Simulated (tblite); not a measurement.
Geometry relaxation, with input and output: BSiH$_{5}$O (charge −1) (part 1 of 3)

System: BSiH$_{5}$O, charge −1, multiplicity 2, SMILES [BH2-]O[SiH3].
Method: GFN2-xTB, R-SCC (tblite 0.8.0).

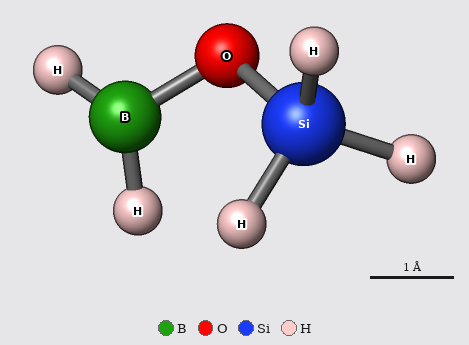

**Figure 1.** The input geometry (ball-and-stick view, seen at a tilt).

Input file (xtb_job.py):
```python
# GFN2-xTB harmonic vibrations with ASE
import json
import numpy as np
from ase import Atoms
from rdkit import Chem
from rdkit.Chem import AllChem
from tblite.ase import TBLite
from ase.units import kcal, mol as mol_
from ase.units import Debye
from ase.optimize import LBFGS
from ase.vibrations import Infrared
from ase.thermochemistry import IdealGasThermo

m = Chem.AddHs(Chem.MolFromSmiles('[BH2-]O[SiH3]'))
AllChem.EmbedMolecule(m, randomSeed=4609)
mol = Atoms([a.GetSymbol() for a in m.GetAtoms()], positions=m.GetConformer().GetPositions())
start = mol.get_positions()

mol.calc = TBLite(
    method="GFN2-xTB",
    charge=-1,
    multiplicity=2,
    accuracy=0.1,
    verbosity=0,
)
opt = LBFGS(mol, trajectory="opt.traj", logfile="-")
done = opt.run(fmax=0.005, steps=300)
print("converged:", done, "after", opt.nsteps, "steps")
print("Final positions (angstrom):")
for a in mol:
    print(f"{a.symbol:<2} {a.x:12.6f} {a.y:12.6f} {a.z:12.6f}")
print(f"Potential energy: {mol.get_potential_energy() / (kcal / mol_):.6f} kcal/mol")
print(f"Dipole: {np.linalg.norm(mol.get_dipole_moment()) / Debye:.4f} D")
for a, q in zip(mol, mol.get_charges()):
    print(f"{a.symbol}{a.index + 1} {q:+.4f}")
vib = Infrared(mol, delta=0.005, nfree=2)
vib.run()
vib.summary()
nvib = 3 * len(mol) - 6
keep = np.sort(np.argsort(np.abs(vib.get_energies()))[-nvib:])  # drop translations and rotations, keep imaginary modes
hnu = vib.get_energies()[keep]
thermo = IdealGasThermo(vib_energies=hnu, potentialenergy=mol.get_potential_energy(), atoms=mol, geometry="nonlinear",
                        symmetrynumber=1, spin=0.5, ignore_imag_modes=True)
G = thermo.get_gibbs_energy(temperature=273.15, pressure=101325.0)
H, S = thermo.get_enthalpy(273.15, verbose=False), thermo.get_entropy(273.15, 101325.0, verbose=False)
json.dump(dict(energy=mol.get_potential_energy(), forces=mol.get_forces().tolist(), dipole=mol.get_dipole_moment().tolist(), charges=mol.get_charges().tolist(),
               symbols=mol.get_chemical_symbols(), start=start.tolist(), final=mol.positions.tolist(), success=bool(done), hnu=[[e.real, e.imag] for e in hnu], G=G, H=H, S=S, zpe=thermo.get_ZPE_correction(), intensities=vib.intensities[keep].tolist()), open("results.json", "w"))
```

Launched with:
```bash
python xtb_job.py
```

The program's output:
```
Step     Time          Energy          fmax
LBFGS:    0 17:43:47     -265.128526        2.694399
LBFGS:    1 17:43:47     -265.290492        1.869726
LBFGS:    2 17:43:47     -265.335491        3.429903
LBFGS:    3 17:43:47     -265.421950        0.715442
LBFGS:    4 17:43:47     -265.457242        0.735648
LBFGS:    5 17:43:47     -265.399666        5.085955
LBFGS:    6 17:43:47     -265.626530        1.454498
LBFGS:    7 17:43:47     -265.670092        1.272586
LBFGS:    8 17:43:47     -265.903501        1.261077
LBFGS:    9 17:43:47     -265.948954        1.470870
LBFGS:   10 17:43:47     -266.039595        0.903425
LBFGS:   11 17:43:47     -266.077475        0.586303
LBFGS:   12 17:43:47     -266.092481        0.524618
LBFGS:   13 17:43:47     -266.108545        0.503709
LBFGS:   14 17:43:47     -266.133265        0.453529
LBFGS:   15 17:43:47     -266.141583        0.403149
LBFGS:   16 17:43:47     -266.167463        0.504929
LBFGS:   17 17:43:47     -266.180836        0.550729
LBFGS:   18 17:43:47     -266.192951        0.410426
LBFGS:   19 17:43:47     -266.198246        0.167635
LBFGS:   20 17:43:47     -266.200717        0.173669
LBFGS:   21 17:43:47     -266.203497        0.213178
LBFGS:   22 17:43:47     -266.208040        0.255961
LBFGS:   23 17:43:47     -266.212527        0.236316
LBFGS:   24 17:43:47     -266.215976        0.210614
LBFGS:   25 17:43:47     -266.218756        0.170694
LBFGS:   26 17:43:47     -266.221269        0.194893
LBFGS:   27 17:43:47     -266.223437        0.168896
LBFGS:   28 17:43:47     -266.224962        0.096880
LBFGS:   29 17:43:47     -266.225763        0.081325
LBFGS:   30 17:43:47     -266.226248        0.075452
LBFGS:   31 17:43:47     -266.226857        0.072426
LBFGS:   32 17:43:47     -266.227553        0.087431
LBFGS:   33 17:43:47     -266.228322        0.085118
LBFGS:   34 17:43:47     -266.229241        0.098769
LBFGS:   35 17:43:47     -266.230395        0.125242
LBFGS:   36 17:43:47     -266.231526        0.096289
LBFGS:   37 17:43:47     -266.232434        0.079208
LBFGS:   38 17:43:47     -266.233265        0.081239
LBFGS:   39 17:43:47     -266.234151        0.112535
LBFGS:   40 17:43:47     -266.235006        0.098326
LBFGS:   41 17:43:47     -266.235688        0.095349
LBFGS:   42 17:43:47     -266.236228        0.090852
LBFGS:   43 17:43:47     -266.236985        0.103578
LBFGS:   44 17:43:47     -266.238487        0.155363
LBFGS:   45 17:43:47     -266.240726        0.152704
LBFGS:   46 17:43:47     -266.242410        0.118797
LBFGS:   47 17:43:47     -266.243405        0.099162
LBFGS:   48 17:43:47     -266.244130        0.078739
LBFGS:   49 17:43:47     -266.244658        0.128933
LBFGS:   50 17:43:47     -266.245174        0.101449
LBFGS:   51 17:43:47     -266.245738        0.063685
LBFGS:   52 17:43:47     -266.246225        0.048766
LBFGS:   53 17:43:47     -266.246480        0.050433
LBFGS:   54 17:43:47     -266.246714        0.039045
LBFGS:   55 17:43:47     -266.246918        0.035486
LBFGS:   56 17:43:47     -266.247226        0.047078
LBFGS:   57 17:43:47     -266.247681        0.066147
LBFGS:   58 17:43:47     -266.248301        0.078375
LBFGS:   59 17:43:47     -266.248918        0.069462
LBFGS:   60 17:43:47     -266.249413        0.061956
LBFGS:   61 17:43:47     -266.249780        0.062093
LBFGS:   62 17:43:47     -266.250098        0.041601
LBFGS:   63 17:43:47     -266.250392        0.045417
LBFGS:   64 17:43:47     -266.250661        0.044538
LBFGS:   65 17:43:47     -266.250944        0.063516
LBFGS:   66 17:43:47     -266.251232        0.059232
LBFGS:   67 17:43:47     -266.251452        0.039903
LBFGS:   68 17:43:47     -266.251573        0.034281
LBFGS:   69 17:43:47     -266.251654        0.030667
LBFGS:   70 17:43:47     -266.251757        0.044188
LBFGS:   71 17:43:47     -266.251963        0.048776
LBFGS:   72 17:43:47     -266.252170        0.036802
LBFGS:   73 17:43:47     -266.252261        0.013901
LBFGS:   74 17:43:47     -266.252278        0.004296
converged: True after 74 steps
Final positions (angstrom):
B     -1.672591    -0.258357     0.132239
O     -0.406719     0.159111    -0.071092
Si     1.202652     0.194020    -0.112704
H     -2.068448    -0.521379     1.243250
H     -2.382524    -0.507333    -0.812461
H      1.429315     0.936774    -1.383552
H      1.548351     0.818170     1.201656
H      2.349966    -0.821005    -0.197336
Potential energy: -6139.923430 kcal/mol
Dipole: 0.2410 D
B1 +0.2451
O2 -0.4373
Si3 +0.3549
H4 -0.2488
H5 -0.2469
H6 -0.2060
H7 -0.2083
H8 -0.2527
-------------------------------------
 Mode    Frequency        Intensity
  #    meV     cm^-1   (D/Å)^2 amu^-1
-------------------------------------
  0    1.9i     15.5i     0.0194
  1    0.7i      5.9i     0.0112
  2    0.5i      4.1i     0.0178
  3    0.0i      0.3i     0.3779
  4    0.0       0.1      0.3829
  5    0.0       0.1      0.3857
  6    4.4      35.6      0.0461
  7   26.4     213.0      1.2646
  8   30.7     247.6      0.2813
  9   37.0     298.3      2.5439
 10   56.3     454.2      1.3456
 11   68.3     550.7      2.3742
 12   71.9     579.8      2.8055
 13   87.5     705.7      0.9872
 14  110.7     892.5      9.4211
 15  111.0     895.0      2.4009
 16  120.7     973.5      2.7625
 17  142.2    1146.6      3.9299
 18  147.9    1193.3      2.8685
 19  186.1    1501.3     17.4538
 20  235.7    1901.1     11.9353
 21  243.8    1966.6      9.9548
 22  271.3    2188.4     14.3373
 23  282.3    2276.8     13.0679
-------------------------------------
Zero-point energy: 1.117 eV
Static dipole moment: 0.241 D
Maximum force on atom in `equilibrium`: 0.0043 eV/Å

Enthalpy components at T = 273.15 K:
===============================
Enthalpy components at T = 273.15 K:
===============================
E_pot               -266.252 eV
E_ZPE                  1.117 eV
Cv_trans (0->T)        0.035 eV
Cv_rot (0->T)          0.035 eV
Cv_vib (0->T)          0.074 eV
-------------------------------
U                   -264.990 eV
===============================
(C_v -> C_p)           0.024 eV
-------------------------------
H                   -264.967 eV
===============================

Entropy components at T = 273.15 K and P = 101325.0 Pa:
=================================================
{"":15s}{"S":13s}     {"T*S:13s}
S_trans (1 bar)    0.0016384 eV/K        0.448 eV
S_rot              0.0009790 eV/K        0.267 eV
S_elec             0.0000597 eV/K        0.016 eV
S_vib              0.0005266 eV/K        0.144 eV
S (1 bar -> P)    -0.0000011 eV/K       -0.000 eV
-------------------------------------------------
S                  0.0032026 eV/K        0.875 eV
=================================================

Free energy components at T = 273.15 K and P = 101325.0 Pa:
=======================
    H       -264.967 eV
 -T*S         -0.875 eV
-----------------------
    G       -265.842 eV
=======================
```

Trajectory as extended XYZ (Å, eV, eV/Å), 75 frames, from step=0 to step=74:
```
8
Properties=species:S:1:pos:R:3:forces:R:3 step=0 energy=-265.12853
B    -1.4415   -0.0751    0.0896   -0.5439  -0.6359  -0.5663
O    -0.3774   -0.4058   -0.8398    1.8611   0.8348   1.7604
Si    1.1121    0.1620   -0.1803   -1.3186  -0.3442  -1.4141
H    -1.2939   -0.5084    1.1813    0.0415  -0.0491   0.7059
H    -2.5346   -0.2242   -0.3367   -0.4771   0.2565  -0.4840
H     1.6419    1.1872   -1.0707    0.2412   0.1659  -0.0975
H     0.8347    0.7929    1.1298    0.0768   0.0331   0.2139
H     2.0587   -0.9286    0.0268    0.1191  -0.2612  -0.1183
8
Properties=species:S:1:pos:R:3:forces:R:3 step=1 energy=-265.29049
B    -1.4493   -0.0842    0.0815   -0.5355  -0.4929   0.0877
O    -0.3508   -0.3939   -0.8147    1.4003   0.5250   1.1222
Si    1.0933    0.1570   -0.2005   -0.8062  -0.2815  -0.8805
H    -1.2933   -0.5091    1.1914   -0.0769   0.0328   0.4178
H    -2.5414   -0.2205   -0.3437   -0.4383   0.1268  -0.5436
H     1.6454    1.1895   -1.0721    0.2681   0.2030  -0.0803
H     0.8358    0.7934    1.1328    0.1786   0.0034   0.0165
H     2.0604   -0.9323    0.0252    0.0100  -0.1167  -0.1398
8
Properties=species:S:1:pos:R:3:forces:R:3 step=2 energy=-265.33549
B    -1.4746   -0.1080    0.0829   -0.5417  -0.3389   0.7839
O    -0.2829   -0.3679   -0.7591   -2.4351  -0.1982  -1.0403
Si    1.0531    0.1435   -0.2442    3.0934   0.8720   1.1978
H    -1.2964   -0.5079    1.2124   -0.3406  -0.0190   0.0441
H    -2.5622   -0.2140   -0.3690   -0.2728  -0.2504  -0.4832
H     1.6579    1.1989   -1.0760    0.0905   0.0185  -0.2133
H     0.8438    0.7937    1.1345    0.4056  -0.0502  -0.3841
H     2.0613   -0.9384    0.0187    0.0008  -0.0338   0.0949
8
Properties=species:S:1:pos:R:3:forces:R:3 step=3 energy=-265.42195
B    -1.4709   -0.1036    0.0870   -0.4111  -0.4280   0.3886
O    -0.3176   -0.3763   -0.7811    0.3074   0.5513   0.3368
Si    1.0843    0.1530   -0.2245    0.1023  -0.1257  -0.1643
H    -1.2977   -0.5084    1.2070   -0.2540   0.0185   0.2195
H    -2.5581   -0.2173   -0.3649   -0.3053  -0.0861  -0.4531
H     1.6549    1.1964   -1.0763    0.2104   0.1606  -0.1647
H     0.8440    0.7933    1.1317    0.3023   0.0074  -0.1750
H     2.0612   -0.9370    0.0211    0.0480  -0.0979   0.0123
8
Properties=species:S:1:pos:R:3:forces:R:3 step=4 energy=-265.45724
B    -1.4810   -0.1133    0.0932   -0.3238  -0.4314   0.3094
O    -0.3114   -0.3660   -0.7716    0.0374   0.7015   0.2184
Si    1.0886    0.1521   -0.2296    0.2273  -0.1033  -0.0959
H    -1.3021   -0.5082    1.2131   -0.3049  -0.0196   0.2046
H    -2.5655   -0.2181   -0.3752   -0.2367  -0.1439  -0.3721
H     1.6594    1.1996   -1.0795    0.1664   0.1101  -0.1969
H     0.8499    0.7933    1.1289    0.3301   0.0194  -0.1744
H     2.0621   -0.9394    0.0208    0.1042  -0.1329   0.1068
8
Properties=species:S:1:pos:R:3:forces:R:3 step=5 energy=-265.39967
B    -1.6037   -0.2434    0.1696    0.7859   0.1155  -1.4035
O    -0.2581   -0.2081   -0.6610   -4.9923  -0.6420  -0.7289
Si    1.1576    0.1404   -0.2886    2.7896   1.2591   1.5253
H    -1.3683   -0.5100    1.2915   -0.4943  -0.1954   0.1095
H    -2.6556   -0.2364   -0.5029    0.8572  -0.2219   0.6189
H     1.7143    1.2372   -1.1271    0.0908  -0.2725  -0.1451
H     0.9324    0.7954    1.0905    0.6553   0.1008   0.0284
H     2.0813   -0.9752    0.0279    0.3078  -0.1437  -0.0046
8
Properties=species:S:1:pos:R:3:forces:R:3 step=6 energy=-265.62653
B    -1.5491   -0.1884    0.1324    0.4781  -0.2739  -0.6043
O    -0.3009   -0.2790   -0.7087   -1.3052   0.6328   0.1085
Si    1.1383    0.1500   -0.2567    0.1681   0.2050   0.1556
H    -1.3433   -0.5094    1.2592   -0.4657  -0.1145   0.1042
H    -2.6141   -0.2294   -0.4476    0.3251  -0.2037   0.1667
H     1.6932    1.2214   -1.1077    0.0505  -0.1280  -0.1796
H     0.9018    0.7950    1.1061    0.4510   0.0826   0.0461
H     2.0740   -0.9603    0.0231    0.2981  -0.2002   0.2028
8
Properties=species:S:1:pos:R:3:forces:R:3 step=7 energy=-265.67009
B    -1.5507   -0.2000    0.1296    0.4928  -0.3145  -0.5509
O    -0.3137   -0.2644   -0.6982   -1.0212   0.7402   0.1695
Si    1.1428    0.1522   -0.2582   -0.0410   0.0754  -0.0090
H    -1.3537   -0.5102    1.2655   -0.4726  -0.0810   0.0295
H    -2.6155   -0.2324   -0.4545    0.3415  -0.1907   0.1965
H     1.6987    1.2231   -1.1125    0.0056  -0.1624  -0.1601
H     0.9136    0.7962    1.1042    0.4334   0.0931   0.1092
H     2.0784   -0.9645    0.0240    0.2615  -0.1601   0.2154
8
Properties=species:S:1:pos:R:3:forces:R:3 step=8 energy=-265.90350
B    -1.5651   -0.3099    0.1092    0.0905  -0.2001   0.0834
O    -0.4137   -0.1220   -0.5995    0.7975   0.9765  -0.0263
Si    1.1759    0.1638   -0.2837   -0.9467  -0.5556  -0.5509
H    -1.4491   -0.5151    1.3174   -0.4697  -0.0035  -0.5160
H    -2.6275   -0.2594   -0.5142    0.4576  -0.1936   0.4476
H     1.7445    1.2344   -1.1554   -0.2851  -0.3219   0.0421
H     1.0204    0.8076    1.0922    0.3227   0.1102   0.3182
H     2.1147   -0.9993    0.0340    0.0332   0.1881   0.2019
8
Properties=species:S:1:pos:R:3:forces:R:3 step=9 energy=-265.94895
B    -1.5659   -0.3382    0.1027   -0.1564  -0.0742   0.3069
O    -0.4373   -0.0767   -0.5782    1.1634   0.8846  -0.1658
Si    1.1756    0.1623   -0.2930   -0.8915  -0.5367  -0.4478
H    -1.4804   -0.5171    1.3227   -0.3953  -0.0544  -0.5645
H    -2.6218   -0.2694   -0.5210    0.3527  -0.2209   0.4043
H     1.7521    1.2322   -1.1652   -0.3201  -0.3326   0.0817
H     1.0528    0.8120    1.0934    0.2864   0.0740   0.2350
H     2.1248   -1.0052    0.0387   -0.0392   0.2600   0.1501
8
Properties=species:S:1:pos:R:3:forces:R:3 step=10 energy=-266.03960
B    -1.5706   -0.3740    0.0993    0.1247   0.2574   0.2007
O    -0.4538    0.0002   -0.5615    0.8073   0.4050  -0.0218
Si    1.1630    0.1526   -0.3081   -0.5194  -0.2346   0.0016
H    -1.5327   -0.5227    1.3142   -0.1813  -0.1427  -0.4275
H    -2.6020   -0.2895   -0.5166    0.0018  -0.2243   0.1519
H     1.7535    1.2197   -1.1757   -0.3114  -0.3424   0.0650
H     1.1044    0.8196    1.1002    0.2445  -0.0123   0.0265
H     2.1381   -1.0059    0.0482   -0.1662   0.2940   0.0035
8
Properties=species:S:1:pos:R:3:forces:R:3 step=11 energy=-266.07747
B    -1.5514   -0.3642    0.0917   -0.0418   0.1592   0.2763
O    -0.4495    0.0254   -0.5762    0.2394   0.2716  -0.0900
Si    1.1330    0.1425   -0.3066    0.5441   0.0060   0.2184
H    -1.5536   -0.5290    1.2843    0.0672  -0.1624  -0.0490
H    -2.5751   -0.3030   -0.4871   -0.4531  -0.1581  -0.2680
H     1.7357    1.1978   -1.1712   -0.2823  -0.2852  -0.0122
H     1.1228    0.8230    1.1116    0.1592  -0.0597  -0.0502
H     2.1381   -0.9926    0.0536   -0.2326   0.2287  -0.0254
8
Properties=species:S:1:pos:R:3:forces:R:3 step=12 energy=-266.09248
B    -1.5595   -0.3722    0.1002    0.2694   0.3926  -0.2203
O    -0.4425    0.0478   -0.5691   -0.2256  -0.0170   0.1560
Si    1.1421    0.1401   -0.3082    0.3664   0.0796   0.3416
H    -1.5633   -0.5326    1.2853    0.0704  -0.1746   0.0327
H    -2.5842   -0.3094   -0.4970   -0.2414  -0.1620  -0.1449
H     1.7339    1.1932   -1.1750   -0.2170  -0.2539  -0.0505
H     1.1369    0.8231    1.1095    0.1864  -0.0522  -0.0479
H     2.1367   -0.9901    0.0543   -0.2086   0.1874  -0.0667
8
Properties=species:S:1:pos:R:3:forces:R:3 step=13 energy=-266.10854
B    -1.5560   -0.3652    0.1004    0.0989   0.3826  -0.3124
O    -0.4385    0.0554   -0.5658   -0.2104  -0.0292   0.1724
Si    1.1489    0.1390   -0.3028    0.1788   0.0801   0.2877
H    -1.5642   -0.5374    1.2835    0.0739  -0.1662   0.0391
H    -2.5919   -0.3149   -0.5014   -0.0428  -0.1577  -0.0540
H     1.7267    1.1848   -1.1761   -0.1547  -0.1857  -0.0955
H     1.1442    0.8220    1.1089    0.1865  -0.0293   0.0027
H     2.1307   -0.9837    0.0533   -0.1303   0.1055  -0.0400
8
Properties=species:S:1:pos:R:3:forces:R:3 step=14 energy=-266.13326
B    -1.5465   -0.3441    0.0926   -0.2923   0.2778  -0.2076
O    -0.4329    0.0871   -0.5547   -0.1096  -0.0551   0.1473
Si    1.1605    0.1351   -0.2863   -0.2002   0.1658   0.1499
H    -1.5736   -0.5541    1.2743    0.1190  -0.1315  -0.0071
H    -2.6025   -0.3359   -0.5077    0.2197  -0.1117  -0.0092
H     1.7039    1.1566   -1.1821    0.0067   0.0031  -0.2227
H     1.1747    0.8206    1.1114    0.1506   0.0236   0.1130
H     2.1163   -0.9653    0.0525    0.1062  -0.1721   0.0363
8
Properties=species:S:1:pos:R:3:forces:R:3 step=15 energy=-266.14158
B    -1.5479   -0.3369    0.0878   -0.3332   0.2223  -0.0460
O    -0.4345    0.1000   -0.5479   -0.0290  -0.0474   0.1095
Si    1.1608    0.1364   -0.2804   -0.2474   0.1741   0.1074
H    -1.5775   -0.5610    1.2715    0.1186  -0.1139  -0.0604
H    -2.6022   -0.3446   -0.5104    0.1966  -0.0921  -0.0498
H     1.6979    1.1481   -1.1879    0.0299   0.0277  -0.2295
H     1.1887    0.8209    1.1139    0.1293   0.0356   0.1281
H     2.1147   -0.9630    0.0534    0.1352  -0.2061   0.0408
8
Properties=species:S:1:pos:R:3:forces:R:3 step=16 energy=-266.16746
B    -1.5637   -0.3086    0.0739   -0.2267   0.0637   0.4467
O    -0.4415    0.1476   -0.5191    0.1147  -0.0535   0.0118
Si    1.1570    0.1464   -0.2574   -0.2258   0.1656  -0.0164
H    -1.5898   -0.5883    1.2603    0.0727  -0.0470  -0.2034
H    -2.5985   -0.3778   -0.5253    0.0312  -0.0300  -0.2134
H     1.6789    1.1195   -1.2162    0.0590   0.0225  -0.1712
H     1.2437    0.8234    1.1263    0.0520   0.0693   0.1436
H     2.1137   -0.9622    0.0576    0.1229  -0.1904   0.0022
8
Properties=species:S:1:pos:R:3:forces:R:3 step=17 energy=-266.18084
B    -1.5789   -0.2878    0.0725   -0.0719   0.0119   0.5459
O    -0.4442    0.1728   -0.4996    0.0802  -0.0753  -0.0056
Si    1.1532    0.1566   -0.2424   -0.1350   0.1337  -0.0784
H    -1.5933   -0.6064    1.2517    0.0086  -0.0150  -0.2144
H    -2.5973   -0.3984   -0.5403   -0.0088  -0.0003  -0.2465
H     1.6687    1.1031   -1.2375    0.0508  -0.0254  -0.0916
H     1.2771    0.8259    1.1358    0.0131   0.0848   0.1333
H     2.1146   -0.9657    0.0597    0.0630  -0.1144  -0.0428
8
Properties=species:S:1:pos:R:3:forces:R:3 step=18 energy=-266.19295
B    -1.5962   -0.2638    0.0799    0.0324  -0.0155   0.4089
O    -0.4459    0.1918   -0.4797    0.0038  -0.0833  -0.0035
Si    1.1484    0.1703   -0.2280   -0.0055   0.0730  -0.1049
H    -1.5934   -0.6249    1.2408   -0.0730  -0.0104  -0.1237
H    -2.5966   -0.4182   -0.5605    0.0544   0.0314  -0.1796
H     1.6596    1.0869   -1.2605    0.0303  -0.0806  -0.0005
H     1.3081    0.8296    1.1476   -0.0178   0.0888   0.0959
H     2.1160   -0.9718    0.0605   -0.0245  -0.0034  -0.0925
```

Cost: the tblite run behind this (8 atoms in its input) took 1.7 s of wall time on one thread of Arm Neoverse V1. The host was shared, so the time is rough.
